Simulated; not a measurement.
# States layer by layer in Cl/Cu(111)

The density of states of Cl/Cu(111), projected onto the atoms of each layer (PBE, 6 × 6 k-points in the plane). Symbols along the top name the layers, the dashed line is the Fermi level. The brightest or darkest 1 % of values share one colour.

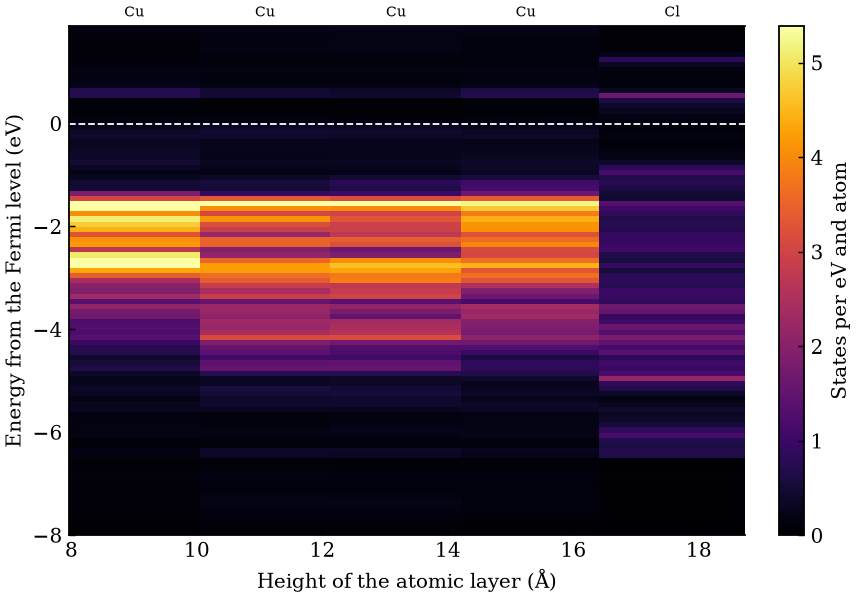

Within 1 eV of the Fermi level the Cl layer at 17.6 Å has the most states, 0.38 per eV and atom, and the Cu layers at 11.1 and 13.2 Å the fewest, 0.24. There is one Cl atom to 11.3 Å² of surface. Cl sits on the upper face alone, in fcc hollows; whether it would rather sit elsewhere isn't told here. The lower face is bare. Only some of the empty bands were computed, so the map stops below the last of them and may lack states near its top.

Measured cost: 14 min on 4 threads of Arm Neoverse V1, shared host (relaxation of atoms and DOS, PBE, Cu8Cl, 18 atoms, k-mesh 6×6×1, cutoff 420 eV).
